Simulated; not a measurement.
**CmPd3: single-point calculation**

CmPd3 (Pm-3m, 4 atoms in the cell), computed with DFT PBE+U, scalar-relativistic, plane waves, PAW, Ueff = 2 eV on Cm f, spin-polarised.

It belongs to a series of runs on one base structure; here: start for the hybrid run. Figures and captions count atoms from 1; the log counts them from 0 in places.

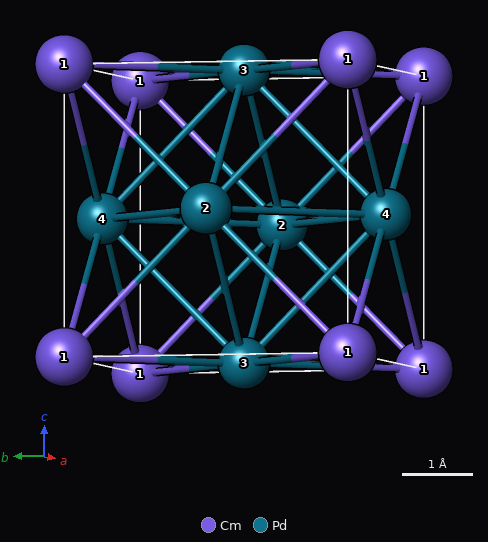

*The structure as given in the input (ball-and-stick view of the cell of the calculation, seen at an oblique angle; atoms are numbered from 1 in the order of the input).*

Near neighbours in the crystal (not all of them lie inside the picture): Cm has 12 Pd at 2.97 Å; Pd has 4 Cm at 2.97 Å and 8 Pd at 2.97 Å.

**The input**
```yaml
crystal:
  lattice:
    - [4.2011164074, 0.0, 0.0]
    - [0.0, 4.2011164074, 0.0]
    - [0.0, 0.0, 4.2011164074]
  atoms:
    - { symbol: Cm, position: [0.0, 0.0, 0.0], spin: 7.54 }
    - { symbol: Pd, position: [0.0, 0.5, 0.5] }
    - { symbol: Pd, position: [0.5, 0.5, 0.0] }
    - { symbol: Pd, position: [0.5, 0.0, 0.5] }
basis:
  ecutwfc: 420
  ecutrho_ratio: 4
kpoints:
  mp_grid: { grid: [6, 6, 6] }
hamiltonian:
  xc: pbe
  hubbard:
    sites:
      - { species: Cm, l: f, u_eff: 2.0, starting_ns: start.occupation_matrices }
    ns_hold: { iters: 6 }
scf:
  occupations: { method: gaussian, width: 0.05 }
  lower_state_search: "off"
output:
  forces: true
  stress: true
  eigenvalues: true
  populations: true
  hubbard: { sites: [{ species: Cm, l: f }] }
  write_density: true
  write_potential: true
  elf: true
  volumetric_format: npy
magnetization:
  spin_polarized: true
```

Hardware: 4 threads of Arm Neoverse V2, 24 GiB of memory available, shared host.

Launch command:
```bash
dft run input.yaml --threads 4 --pin off --max-ram 8192MiB --backend cpu --events-out ev --progress --plain --runs-dir out
```

**Log**
```
Cm: projections on atomic orbitals take those of the free atom [Xe 4f14 5d10] 5f7 6s2 6p6 6d1 7s2, of charge +0.00 (hamiltonian.pseudopotentials.projection_atoms); the dataset's partial waves leave at most 1.5e-4 of an orbital's norm unspanned inside its sphere
Pd: projections on atomic orbitals take those of the free atom [Ar 3d10] 4s2 4p6 4d10, of charge +0.00 (hamiltonian.pseudopotentials.projection_atoms); the dataset's partial waves leave at most 1.0e-5 of an orbital's norm unspanned inside its sphere
hamiltonian.hubbard.sites[].starting_ns: atoms 0 take their starting occupation matrices from start.occupation_matrices, whose run converged (SHA-256 )
Engine: dft, aarch64-unknown-linux-gnu
Pseudopotentials: kind: paw
Pseudopotential: Cm, paw, valence charge 18, recommended cutoff 420 eV (normal), Cm.paw
Pseudopotential: Pd, paw, valence charge 18, recommended cutoff 420 eV (normal), Pd.paw
Functional definition: PBE
  parameter kappa = 0.804
  parameter beta = 0.06672455060314922
  exchange = pbe_x(kappa = kappa, mu = beta*pi^2/3)
  correlation = pbe_c(beta = beta)
Crystal: 4 atoms, lattice volume = 74.147 Å³
Basis set: ecut = 420 eV, 1419 PW (Γ), exchange–correlation on 60×60×60 points (8 copies of the dense FFT grid, shifted against one another)
Bands: 48, of which v1, the nominal top of the filled ones, is band 36 counted from 1 (35 counted from 0)
Symmetry: 48 space group operations
Space group: Pm-3m (ITA 221), of the structure as read, at distance tolerance 4.2e-5 Å
Magnetic group: BNS 221.92 (UNI 1594), of the structure as read, at distance tolerance 4.2e-5 Å
k-points: 20 of 216
Non-local potential: Cm, projectors of the file, l = 0: 3, l = 1: 2, l = 2: 2, l = 3: 3
Non-local potential: Pd, projectors of the file, l = 0: 2, l = 1: 2, l = 2: 2, l = 3: 1
PAW form: soft (Blöchl's): semilocal exchange-correlation on the pseudo side does not see the compensation charge
PAW one-centre angular grid: Cm, 590 points (default); XC on 64 Gauss nodes
PAW one-centre angular grid: Pd, 590 points (default); XC on 64 Gauss nodes
Initial density: superposition of atomic densities (chi_scale 0.1, normalization cell, long waves kept (reshape's long-wave potential 0.00 eV rms))
Starting moments: Σ|m| = 7.54 μB on 1 of 4 sites
Initial wavefunctions: pseudopotential atomic-orbital guess
Functional: x = pbe(κ = 0.804, μ = 0.2195149727645171), c = pbe(β = 0.06672455060314922)
SCF iter   1: F=—  HF=-37152.140788 eV  |F-HF|=—  |Δ(HF+E_count)|=         —  Δρ=5.13e-1 (↑2.62e-1 ↓5.13e-1)  dr2=7.24e2  dr2_m=2.14e1  M=0.999 μB ∫|m|=1.406 μB  β_m=0.30  ethr=3.10e-3  ⟨swp⟩=6.0  Hψ=6225  notcnv=0
preconditioner: auto → Kerker (q_TF=auto, 2.715 Å⁻¹)  [metal: Δε(μ)=0.021 eV  Ē_g=9.200 eV  σ=0.050 eV  W_gap=0.22  n_scr=26 (ndim 8)  ℏωp=29.2 eV  f_vac=0.000  D(μ)=5.51/eV (n_scr^D=80)]
spin=Collinear: Kerker preconditioning applied to the charge; magnetization (m = ρ↑ − ρ↓) channel mixes plain (no charge-response kernel on spin).
SCF iter   2: F=—  HF=-37127.158380 eV  |F-HF|=—  |Δ(HF+E_count)|=    2.50e1  Δρ=2.82e-1 (↑2.82e-1 ↓2.19e-1)  dr2=2.25e2  dr2_m=1.12e0  M=3.537 μB ∫|m|=3.570 μB  β_m=0.30  ethr=3.10e-3  ⟨swp⟩=4.2  Hψ=5639  notcnv=0  defer=146
SCF iter   3: F=—  HF=-37114.619696 eV  |F-HF|=—  |Δ(HF+E_count)|=    1.25e1  Δρ=1.81e-1 (↑1.01e-1 ↓1.81e-1)  dr2=4.70e0  dr2_m=1.33e1  M=6.857 μB ∫|m|=7.010 μB  β_m=1.00  ethr=3.10e-3  ⟨swp⟩=3.9  Hψ=4266  notcnv=0  defer=111
SCF iter   4: F=—  HF=-37109.499159 eV  |F-HF|=—  |Δ(HF+E_count)|=    5.12e0  Δρ=4.03e-2 (↑1.23e-2 ↓4.03e-2)  dr2=1.03e0  dr2_m=2.62e-1  M=7.167 μB ∫|m|=7.213 μB  β_m=1.00  ethr=3.10e-3  ⟨swp⟩=2.5  Hψ=3740  notcnv=0  defer=127
SCF iter   5: F=—  HF=-37111.960711 eV  |F-HF|=—  |Δ(HF+E_count)|=    2.46e0  Δρ=1.11e-2 (↑1.11e-2 ↓4.80e-3)  dr2=8.77e-2  dr2_m=2.92e-2  M=7.230 μB ∫|m|=7.237 μB  β_m=0.30  ethr=1.42e-3  ⟨swp⟩=2.5  Hψ=3501  notcnv=0  defer=123
Mixer restart at iter 5: flushing history
spin-set hold released at iteration 5 (site moments contracting): the magnetisation degrees of freedom join the quasi-Newton model from the next iteration; the mixer history was flushed
SCF iter   6: F=—  HF=-37113.969544 eV  |F-HF|=—  |Δ(HF+E_count)|=    2.01e0  Δρ=5.52e-3 (↑5.52e-3 ↓3.06e-3)  dr2=1.65e-2  dr2_m=7.28e-3  M=7.226 μB ∫|m|=7.236 μB  β_m=0.61  ethr=1.22e-4  ⟨swp⟩=2.3  Hψ=3419  notcnv=0  defer=123
SCF iter   7: F=—  HF=-37115.707224 eV  |F-HF|=—  |Δ(HF+E_count)|=    1.74e0  Δρ=2.98e-3 (↑2.39e-3 ↓2.98e-3)  dr2=2.19e-2  dr2_m=1.71e-4  M=7.232 μB ∫|m|=7.239 μB  β_m=0.61  ethr=2.30e-5  ⟨swp⟩=3.0  Hψ=4279  notcnv=0  defer=123
Mixer restart at iter 7: flushing history
SCF iter   8: F=—  HF=-37115.711050 eV  |F-HF|=—  |Δ(HF+E_count)|=         —  Δρ=8.89e-4 (↑5.10e-4 ↓8.89e-4)  dr2=8.82e-4  dr2_m=6.73e-5  M=7.227 μB ∫|m|=7.235 μB  β_m=0.61  ethr=2.30e-5  ⟨swp⟩=2.0  Hψ=3350  notcnv=0  defer=123
SCF iter   9: F=—  HF=-37115.711445 eV  |F-HF|=—  |Δ(HF+E_count)|=   3.96e-4  Δρ=5.15e-4 (↑3.00e-4 ↓5.15e-4)  dr2=3.63e-4  dr2_m=1.71e-5  M=7.226 μB ∫|m|=7.234 μB  β_m=0.81  ethr=1.23e-6  ⟨swp⟩=2.1  Hψ=1977  notcnv=0  defer=123
SCF iter  10: F=—  HF=-37115.711521 eV  |F-HF|=—  |Δ(HF+E_count)|=   7.55e-5  Δρ=1.90e-4 (↑1.90e-4 ↓1.80e-4)  dr2=1.04e-4  dr2_m=1.43e-7  M=7.226 μB ∫|m|=7.233 μB  β_m=0.71  ethr=5.05e-7  ⟨swp⟩=2.1  Hψ=2886  notcnv=0  defer=123
SCF iter  11: F=—  HF=-37115.711502 eV  |F-HF|=—  |Δ(HF+E_count)|=   1.90e-5  Δρ=5.18e-5 (↑4.22e-5 ↓5.18e-5)  dr2=8.49e-6  dr2_m=1.99e-7  M=7.226 μB ∫|m|=7.233 μB  β_m=0.86  ethr=1.45e-7  ⟨swp⟩=2.2  Hψ=2694  notcnv=0  defer=123
SCF iter  12: F=—  HF=-37115.711509 eV  |F-HF|=—  |Δ(HF+E_count)|=   6.94e-6  Δρ=1.59e-5 (↑1.59e-5 ↓1.48e-5)  dr2=9.55e-7  dr2_m=2.31e-9  M=7.226 μB ∫|m|=7.233 μB  β_m=0.93  ethr=1.18e-8  ⟨swp⟩=2.2  Hψ=2426  notcnv=0  defer=123
SCF iter  13: F=—  HF=-37115.711508 eV  |F-HF|=—  |Δ(HF+E_count)|=   1.52e-7  Δρ=1.00e-5 (↑1.00e-5 ↓3.92e-6)  dr2=1.48e-7  dr2_m=1.17e-8  M=7.226 μB ∫|m|=7.233 μB  β_m=0.82  ethr=1.33e-9  ⟨swp⟩=2.0  Hψ=2861  notcnv=0  defer=123
SCF iter  14: F=-37115.711508 eV  HF=-37115.711508 eV  |F-HF|=1.29e-8  |Δ(HF+E_count)|=   3.16e-8  Δρ=2.54e-6 (↑2.54e-6 ↓2.20e-6)  dr2=2.67e-8  dr2_m=4.63e-10  M=7.226 μB ∫|m|=7.233 μB  ethr=1.39e-10  ⟨swp⟩=12.6  Hψ=10997  notcnv=0
SCF 1 converged in 14 iterations: F = -37115.711508 eV  dr2 = 2.67e-8
  greatest PAW one-centre occupation: 0.999 electrons in one spin orbital (limit 2), on the Pd atom at site 3 (counted from 0), in its partial waves of l = 0
```

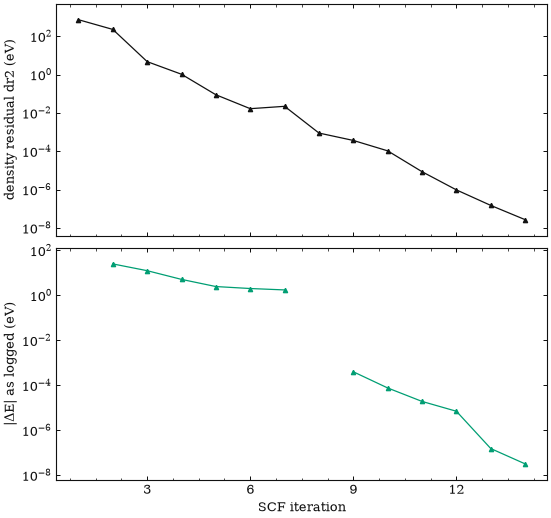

*Convergence of the self-consistent field: density residual dr2 and size of the energy change against the SCF iteration.*

The residual falls almost steadily, with no more than small rises.

```
SCF converged after 14 iterations
Magnetization: 7.2259 μB (39.6130 up, 32.3870 down)
Absolute magnetization: 7.2357 μB (∫|ρ↑−ρ↓|, with the PAW one-centre terms)
Spin contamination: 0.0328 ħ² per cell (⟨S²⟩ above its minimum at these occupations)
Per-site moments (μB) at R_I (Å): [(6.795427256100917, 1.2253881338434751), (0.03554009553895474, 1.2253881338434751), (0.03554009553895441, 1.2253881338434751), (0.03554009553895358, 1.2253881338434751)]
Free energy (F): -37115.711508 eV
Harris-Foulkes:  -37115.711508 eV  (|F-HF|=1.29e-8)
Internal energy: -37115.707362 eV  (E = F + TS)
E sigma→0 (E₀):  -37115.709435 eV
Entropy (-TS):   -0.004146 eV (-1.036 meV/atom)
Fermi energy:    17.721417 eV
--- Per-component energies (eV) ---
  E_band       = -430.217042
  E_kinetic    = 1903.463596
  E_local      = -7392.411452  (includes V_loc(G=0)·N_el)
  E_nonlocal   = 1432.542701
  E_hartree    = 2965.346915
  E_xc         = -683.377548
  E_vxc        = -828.733480  (∫ρ·V_xc dr)
  E_hubbard    = 0.165096  (on-site DFT+U / exact-exchange correction)
  E_vhub       = -6.812811  (the Hubbard potential's part of the band-sum identity)
  E_paw        = -25158.141329  (= ΣΔE_a)
  E_vpaw       = -1468.956531  (= ΣTr[D̂ρ^β])
  E_aug_tail   = 0.000611  (compensation charges beyond the density's cutoff)
  E_ewald      = -10183.295952
  E_smearing   = -0.004146  (= −TS)
  E_closure    = 0.000000  (closes the sum)
  Σ components = -37115.711508   (vs F -37115.711508, Δ=0.00e0)
--- Specified on-site occupations, and those of the state reported ---
  electrons in the specified blocks: 7.1470 specified, 7.1430 found
  site 0 (l=f) ↓: largest change of an orbital's occupation 0.0009; electrons 0.1610 specified, 0.1559 found; spectral distance 0.0020
  site 0 (l=f) ↑: largest change of an orbital's occupation 0.0002; electrons 6.9861 specified, 6.9871 found; spectral distance 0.0005
--- Forces (eV/Å), atoms counted from 1 ---
  atom   1  Cm    -0.00000000    -0.00000000    -0.00000000
  atom   2  Pd     0.00000000    -0.00000000     0.00000000
  atom   3  Pd     0.00000000    -0.00000000     0.00000000
  atom   4  Pd     0.00000000    -0.00000000    -0.00000000
  max |Σ_I F_I| component: 1.97e-28 eV/Å
--- Stress (GPa, compression-positive) ---
       -1.830333       0.000000       0.000000
        0.000000      -1.830333       0.000000
        0.000000       0.000000      -1.830333
  P = ⅓ Tr σ = -1.8303 GPa (-18.303 kbar)
--- Band table (eV; the first three rows and the last of 40) ---
  k-point 0 ↑: bands = ["-65.9932", "-65.9744", "-65.9744", "-33.3453", "-31.8039", "-31.8039", "-31.8039", "-31.7655", "-31.7655", "-31.7655", "-31.6070", "-31.6070", "-31.6070", "-3.2935", "-3.2935", "-3.2935", "11.4506", "13.2269", "13.2269", "13.6954", "13.7681", "13.7681", "13.7681", "14.4256", "14.4256", "14.4256", "14.4711", "14.4711", "14.4711", "14.4927", "15.6033", "15.6033", "15.6033", "16.7575", "16.7575", "17.1978", "17.6188", "17.6188", "17.6188", "21.1727", "21.1727", "21.7211", "21.7211", "21.7211", "24.1045", "24.1045", "24.1045", "28.1035"]
  k-point 1 ↑: bands = ["-65.9921", "-65.9756", "-65.9746", "-33.3472", "-31.8004", "-31.8004", "-31.7968", "-31.7666", "-31.7666", "-31.7656", "-31.6119", "-31.6093", "-31.6093", "-3.3409", "-3.2975", "-3.2975", "11.8079", "13.3744", "13.4035", "13.7954", "13.8232", "13.9102", "13.9102", "14.3868", "14.3868", "14.4050", "14.5082", "14.5082", "14.5328", "14.5377", "15.5225", "15.7705", "15.7705", "16.6343", "16.8166", "17.0638", "17.2303", "17.2303", "17.6192", "19.6473", "21.0074", "21.2936", "21.2936", "22.2839", "24.0148", "24.4686", "24.4686", "27.0138"]
  k-point 2 ↑: bands = ["-65.9893", "-65.9784", "-65.9748", "-33.3510", "-31.7918", "-31.7918", "-31.7813", "-31.7703", "-31.7703", "-31.7659", "-31.6228", "-31.6139", "-31.6139", "-3.4336", "-3.3054", "-3.3054", "12.7248", "13.6526", "13.8316", "13.8466", "14.0478", "14.1629", "14.1629", "14.3366", "14.3366", "14.3614", "14.6770", "14.7510", "14.7510", "14.7747", "15.3148", "16.0666", "16.0666", "16.3675", "16.4695", "16.4695", "16.7185", "16.9419", "17.6201", "17.6993", "20.3476", "20.3476", "20.6379", "22.2695", "23.8473", "25.6754", "25.6754", "25.8537"]
  k-point 19 ↓: bands = ["-65.9680", "-65.9680", "-65.9680", "-31.8173", "-31.8173", "-31.8173", "-31.7127", "-31.7127", "-31.7127", "-31.7115", "-31.5609", "-31.5609", "-29.5442", "-0.7149", "-0.7149", "-0.7149", "13.5939", "13.5939", "13.5939", "13.7361", "15.1993", "15.1993", "15.1993", "15.8213", "15.8213", "15.8213", "15.9338", "15.9338", "17.3391", "17.3391", "17.3391", "18.3374", "19.9504", "19.9504", "19.9504", "20.3422", "20.3422", "20.3422", "20.4741", "20.4741", "20.4741", "20.8499", "21.0384", "21.0384", "21.0384", "25.2725", "25.2725", "26.7074"]
Occupation matrices written to [file]
--- Löwdin populations: 4 sites ---
  site symbol       q [e]    m [muB]
     0     Cm     19.2086     7.1752
     1     Pd     17.3582     0.0117
     2     Pd     17.3582     0.0117
     3     Pd     17.3582     0.0117
  spilling = 0.009956 (of n_electrons = 72.000000)
--- Occupation matrices: 1 shell (run DFT+U table (all-electron-ortho-atomic); ε = 8.10e-4) ---
  Cm0 f_5F: site group Oh (m-3m)
  Cm0 f_5F up     Tr n = 6.9871  λ = 0.998 0.998 0.998 0.998 0.998 0.998 0.999  [6× z3 0.17 (T1u 0.50) T1u(0.50) | xyz 1.00 (A2u 1.00) A2u(1.00)]
  Cm0 f_5F dn     Tr n = 0.1559  λ = 0.016 0.016 0.016 0.024 0.028 0.028 0.028  [3× z3 0.33 (T1u 1.00) T1u(1.00) | xyz 1.00 (A2u 1.00) A2u(1.00) | 3× z(x2-y2) 0.33 (T2u 1.00) T2u(1.00)]
  specified occupation → Cm0 f_5F up: matrix, ‖Δ‖_F = 0.0005, Tr Δ = -0.0010, displaced = 0.0006, d_λ = 0.0005; orbital distance = 0.0000
  specified occupation → Cm0 f_5F dn: matrix, ‖Δ‖_F = 0.0020, Tr Δ = +0.0051, displaced = 0.0025, d_λ = 0.0020; orbital distance = 0.0000
  Tr n, λ and their labels are of the run-group-symmetrised matrices; stabiliser: 48 of 96 elements of G0×{1,Θ} (closed), max defect 4.0e-15 at τ = 1.7e-4
```

**File populations.tsv**
```
# site	symbol	l	j	q_up	q_dn
# orbitals = lowdin
# n_electrons = 72.000000
# spilling = 0.009956
# projection_atom_Cm: [Xe 4f14 5d10] 5f7 6s2 6p6 6d1 7s2
# projection_atom_Pd: [Ar 3d10] 4s2 4p6 4d10
0	Cm	0_6S	-	0.991071	0.992053
0	Cm	0_7S	-	0.673424	0.613756
0	Cm	1_6P	-	2.993583	2.987285
0	Cm	2_6D	-	1.546903	1.262532
0	Cm	3_5F	-	6.986908	0.161098
1	Pd	0_4S	-	0.993667	0.992547
1	Pd	1_4P	-	2.994080	2.992653
1	Pd	2_4D	-	4.697180	4.688059
2	Pd	0_4S	-	0.993667	0.992547
2	Pd	1_4P	-	2.994080	2.992653
2	Pd	2_4D	-	4.697180	4.688059
3	Pd	0_4S	-	0.993667	0.992547
3	Pd	1_4P	-	2.994080	2.992653
3	Pd	2_4D	-	4.697180	4.688059
```

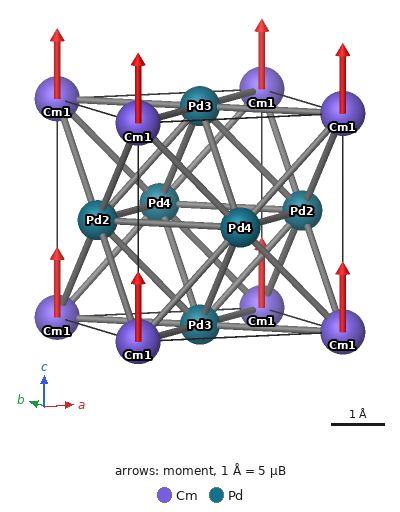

*Magnetic moments of the sites as red arrows (ball-and-stick view of the cell of the calculation, seen slightly off an axis; atoms are numbered from 1 in the order of the input); small moments hardly show. The run is collinear, so the axis drawn is arbitrary.*

Site moments: Cm1 (6.80 μB). They are counted near the atoms and needn't add up to the moment of the cell.

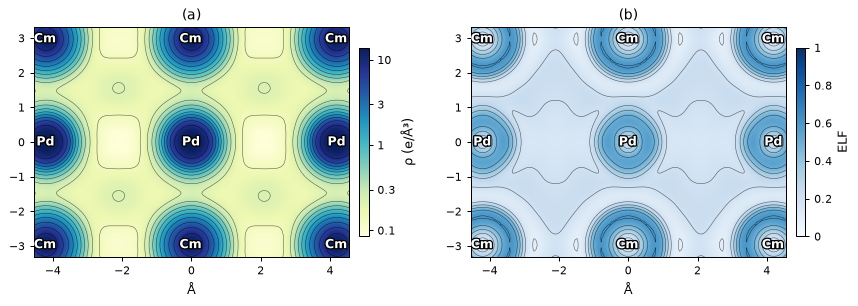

*(a) valence charge density (pseudo); (b) electron localisation function on the (110) plane of the conventional cell.*

The section cuts through Cm and Pd sites. Cm–Pd (2.97 Å): the density is about 0.23 e/Å³ at the midpoint; the ELF is about 0.15 at the midpoint; no localised pair between them. Away from the nuclei the density in this plane falls to 0.09 e/Å³ at its lowest. The strong features right at Cm and Pd lie inside the PAW spheres (semicore, d or f shells) and say nothing about bonding. In a PAW calculation such maps are meaningful between the atoms, not at the nuclei.

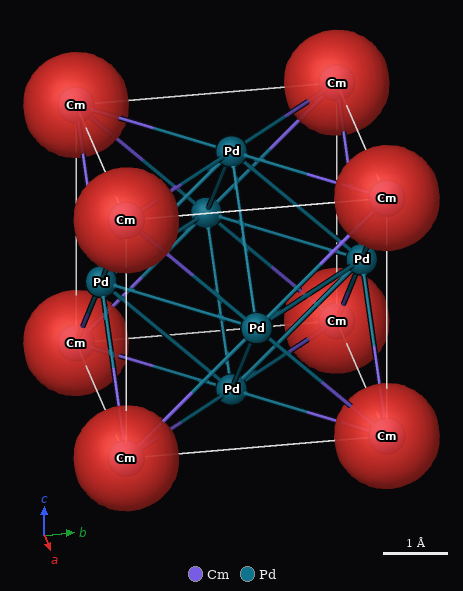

*Isosurface of the magnetisation density (up minus down) at +0.6 e/Å³ (red), seen at an oblique angle. Sticks mark near contacts. The outline is the cell set on symmetry axes.*

The cell of the calculation (4 atoms) carries 7.2 μB net.

**Key numbers**

- outcome: converged
- space group (tolerance 0.01 Å): Pm-3m (221)
- electrons treated: 72
- free energy: −37115.7115 eV
- Fermi energy: 17.721 eV
- gap on the k-point mesh: none (metallic)
- net moment of the cell: 7.23 μB
- integrated absolute moment: 7.24 μB
- pressure: −1.83 GPa
- largest force (length of the vector): under 0.001 eV/Å
- wall time: 4.1 s (CPU time 15 s)
- peak memory: 0.49 GiB

**Remarks**

The electronic state found may not be the lowest one. DFT+U on an f shell has many self-consistent states, and spin–orbit coupling is left out here.
